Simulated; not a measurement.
## Frequency calculation, with input and output: CH4ClGe

- system: CH4ClGe, multiplicity 2
- method: HF/6-31G*, UHF

The geometry was optimised with HF/6-31G*. Figures and captions count atoms from 1; the log counts them from 0 in places.

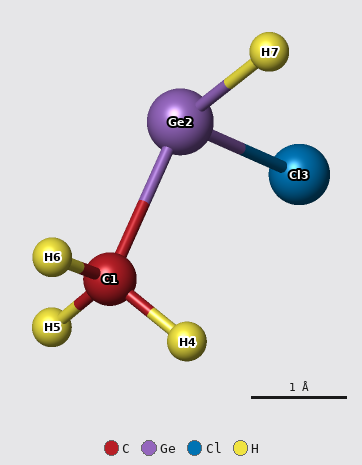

Fig. 1: The structure (ball-and-stick view, seen at a tilt; atoms are numbered from 1 in the order of the input). Sticks mark near contacts. Bond lengths as drawn: Cl–Ge 2.19 Å, C–Ge 1.96 Å, C–H 1.08 Å and Ge–H 1.54 Å.

## The input
```yaml
crystal:
  periodic: [false, false, false]
  atoms:
    - {symbol: C, position_ang: [-0.734503, 0.443035, -0.262961]}
    - {symbol: Ge, position_ang: [0.710515, -0.885020, -0.181382]}
    - {symbol: Cl, position_ang: [1.037363, -1.377194, 1.926476]}
    - {symbol: H, position_ang: [-0.454434, 1.319388, 0.310863]}
    - {symbol: H, position_ang: [-1.647352, 0.030577, 0.147132]}
    - {symbol: H, position_ang: [-0.909000, 0.734584, -1.292626]}
    - {symbol: H, position_ang: [2.058611, -0.333371, -0.693203]}
basis:
  gaussian: {orbitals: "6-31G*"}
magnetization: {spin_polarized: true, initial_magnetization: 1}
hamiltonian: {xc: hf}
phonons: {temperatures: {t_min: 298.15, t_max: 298.15, t_step: 1}}
```

Run on 1 thread of Intel Xeon (Granite Rapids), 16 GiB of memory available, shared host.

Command:
```bash
dft run molecule.yaml --threads 1 --pin off --max-ram 3480MiB --events-out events.jsonl --progress --plain --runs-dir runs
```

## What the program printed
```
Functional definition: HF
  name "HF"
  exchange = exact_x
  correlation = 0
837 factors; integrals over basis functions are off by at most 3.9e-4 eV
mean field evaluation 1: about -70061.4555 eV, gradient 1.5e1 eV
mean field evaluation 2: about -70061.4840 eV, gradient 1.5e1 eV
mean field evaluation 4: about -70063.1055 eV, gradient 2.1e0 eV
mean field evaluation 8: about -70063.1602 eV, gradient 1.4e-1 eV
mean field -70063.16072115 eV, -2574.7736659864 hartree, gradient 6.8e-5 eV, S^2 0.753512; 0 other end points of the search recorded, 0 dependent functions left out
the calculation of the forces begins
reference -70063.16072115 eV, -2574.7736659864 hartree; 30, 29 occupied and 47, 48 virtual orbitals, 837 factors
these checks for a lower state are left out or cut short: stability, starts, cluster_reference, orbital_swaps, neighbouring_geometries, increment
837 factors; integrals over basis functions are off by at most 3.9e-4 eV
mean field evaluation 16: about -70063.1606 eV, gradient 1.0e-4 eV
mean field -70063.16056960 eV, -2574.7736604170 hartree, gradient 1.9e-6 eV, S^2 0.753506; 0 other end points of the search recorded, 0 dependent functions left out
[... from here on the field's lines of each further geometry are left out, up to the last ...]
the calculation of the forces begins
reference -70063.16070982 eV, -2574.7736655700 hartree; 30, 29 occupied and 47, 48 virtual orbitals, 837 factors
these checks for a lower state are left out or cut short: stability, starts, cluster_reference, orbital_swaps, neighbouring_geometries, increment
837 factors; integrals over basis functions are off by at most 3.9e-4 eV
mean field -70063.16071100 eV, -2574.7736656131 hartree, gradient 2.0e-6 eV, S^2 0.753512; 0 other end points of the search recorded, 0 dependent functions left out
the calculation of the forces begins
reference -70063.16071100 eV, -2574.7736656131 hartree; 30, 29 occupied and 47, 48 virtual orbitals, 837 factors
Total energy: -70063.16072115 eV, -2574.7736659864 hartree
Atom 0 at    -0.734503     0.443035    -0.262961 Å, force    -0.001094     0.001730     0.000761 eV/Å
Atom 1 at     0.710515    -0.885020    -0.181382 Å, force     0.000458    -0.001793     0.001084 eV/Å
Atom 2 at     1.037363    -1.377194     1.926476 Å, force     0.000342     0.000358    -0.000805 eV/Å
Atom 3 at    -0.454434     1.319388     0.310863 Å, force    -0.000156    -0.000053     0.000053 eV/Å
Atom 4 at    -1.647352     0.030577     0.147132 Å, force    -0.000160    -0.000302    -0.000684 eV/Å
Atom 5 at    -0.909000     0.734584    -1.292626 Å, force     0.000377    -0.000052    -0.000170 eV/Å
Atom 6 at     2.058611    -0.333371    -0.693203 Å, force     0.000233     0.000112    -0.000239 eV/Å
Dipole moment:    -0.217814     0.247310    -0.546997 e Å
Vibrations: 127.31 169.35 410.39 565.40 611.13 709.53 874.56 937.43 1423.12 1598.22 1603.68 2183.85 3212.04 3293.84 3310.89 cm⁻¹, zero-point energy 1.303740 eV
```

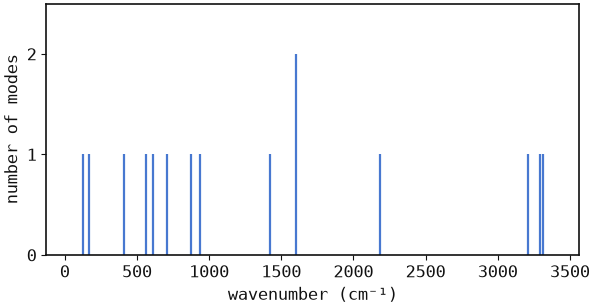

Fig. 2: Harmonic vibrational wavenumbers from the force constants; neighbouring modes closer than 14 cm⁻¹ are counted in one stick. 15 modes from 127 to 3311 cm⁻¹, none imaginary.

## Summary

```csv
quantity,value
outcome,converged
total energy,−2574.773666 hartree
basis functions,77
largest force,0.002 eV/Å
⟨S²⟩,0.754
zero-point energy,0.047912 hartree
dipole moment,3.07 D
"wavenumbers, lowest and highest",127 and 3311 cm⁻¹
wall time,59 s
peak memory,0.2 GiB
```
